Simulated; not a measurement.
**BrHInO (SMILES [OH][In][Br]) (doublet): density, localisation and related maps**

The calculation's input:

```
crystal:
  periodic: [false, false, false]
  atoms:
    - {symbol: O, position_ang: [-0.979024, -0.726876, 0.163022]}
    - {symbol: In, position_ang: [0.256757, 0.834307, -0.055280]}
    - {symbol: Br, position_ang: [2.672640, 0.301937, -0.433694]}
    - {symbol: H, position_ang: [-1.894873, -0.469568, 0.305652]}
basis:
  gaussian: {orbitals: def2-TZVPP}
magnetization: {spin_polarized: true, initial_magnetization: 1}
hamiltonian: {xc: pbe0, dispersion: d4}
output: {orbitals: {seedname: orbitals}}
```

Command:

```sh
dft run in.yaml --threads 2 --pin off --events-out ev --progress --plain --max-ram 32768MiB --backend cpu
```

Geometry: PBE0-D4/def2-TZVP; core potentials replace the inner electrons of In.

These are results of UKS PBE0-D4/def2-TZVPP, not measurements.

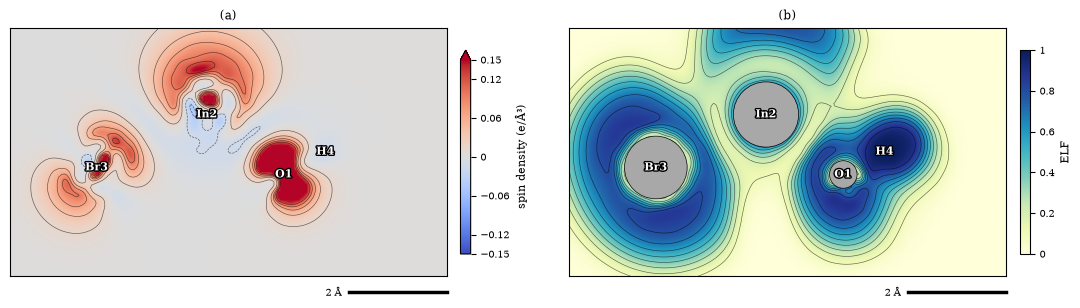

Figure 1. (a) spin density (α minus β); (b) ELF on the molecular plane. Grey discs cover the atomic cores in the ELF map.

What does the map show?

Atoms in the plane: O, In, Br and H. In–O (2.00 Å): the ELF peaks at about 0.85 in the valence shell of O, 0.6 Å from its nucleus, and drops to about 0.15 between the two atoms. In–Br (2.50 Å): the ELF peaks at about 0.75 in the valence shell of Br, 1.0 Å from its nucleus, and drops to about 0.15 between the two atoms. O–H (0.96 Å): the ELF climbs to about 1 towards the hydrogen, as it does in any bond to H (an ordinary covalent bond to hydrogen). The ELF also peaks beside Br3 and O1, away from the bonds: non-bonding electrons, paired or unpaired. The unpaired spin (1 electron) lies mostly on In2 (about 0.6), O1 (about 0.2) and Br3 (about 0.2), in electrons by Hirshfeld's partition.

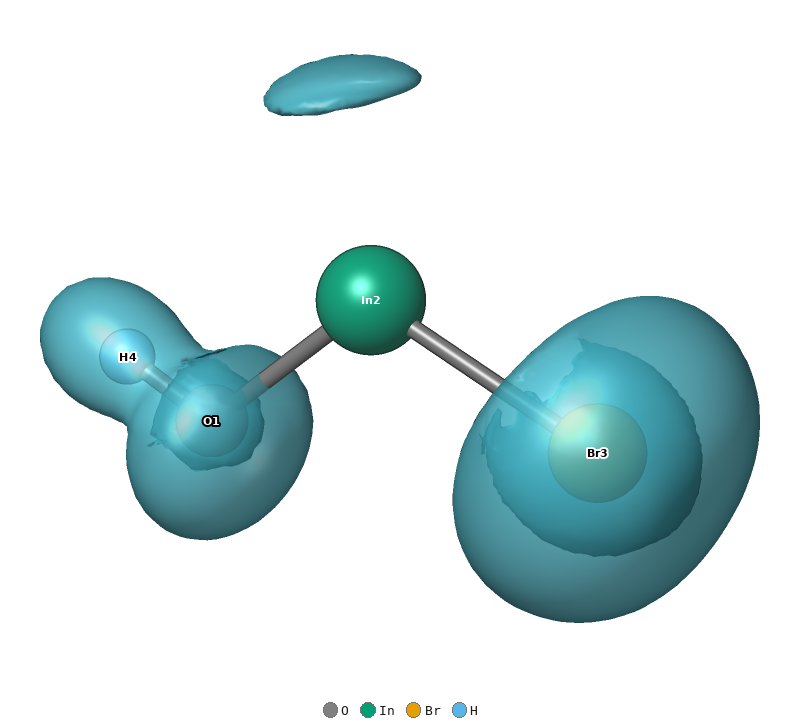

Figure 2. Isosurface of the electron localisation function at 0.75 (cyan), seen at a tilt. Only the valence region is drawn (cores and ρ < 0.01 e/Å³ removed).

Describe the localisation domains.

The surface consists of one lobe on In, pointing away from the bonds (non-bonding electrons), one region wrapped around Br (its valence shell) and one joined region spread over several atoms (H, O), in which their bonds and any lone pairs are merged.

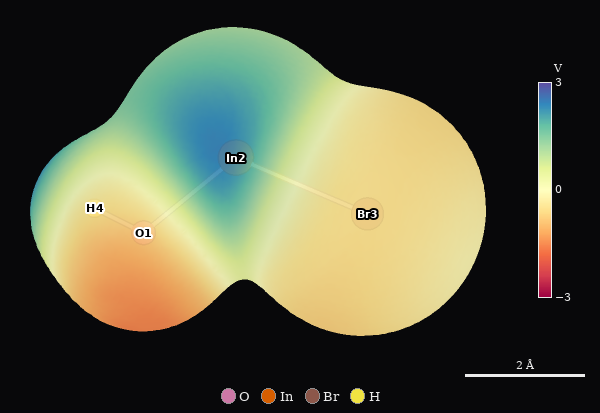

Figure 3. The electrostatic potential painted on the density surface at 0.002 e/bohr³, seen at a tilt; the colour scale runs from red (negative) to blue (positive).

Where is the surface potential most negative and most positive?

The most negative region (about −1.5 V) lies over O1, the most positive (about +2.4 V) over In2 and H4. O1 is a likely acceptor of a hydrogen bond.

Cost: the PBE0-D4/def2-TZVPP single point behind this (4 atoms in its input) took 6 s of wall time on 2 threads (processor not recorded). The program was a development build.
